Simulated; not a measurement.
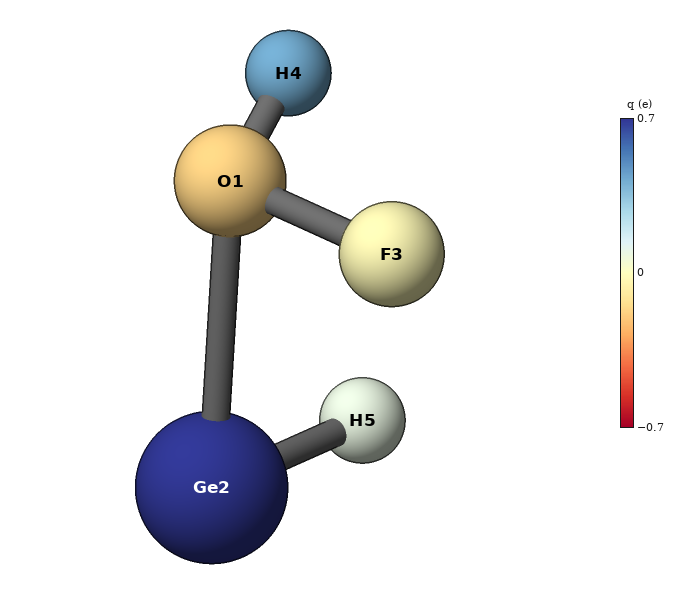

Atoms are coloured by their Mulliken charges. State: charge +1, singlet. The geometry was computed by an optimisation with PBE0-D4/def2-TZVP. No frequency run is at hand to confirm it as a minimum. Level of theory: RKS PBE0-D4/def2-TZVP.

List the Mulliken charges.

| atom | value (e) |
| --- | --- |
| O1 | −0.17 |
| Ge2 | 0.69 |
| F3 | −0.03 |
| H4 | 0.42 |
| H5 | 0.09 |

Mulliken values depend strongly on the basis set and can even reverse the polarity of a bond.

The PBE0-D4/def2-TZVP run behind this (5 atoms in its input) took 19 s of wall time on 2 threads of Arm Neoverse V2. The host was shared, so the time is rough. The program was a development build.
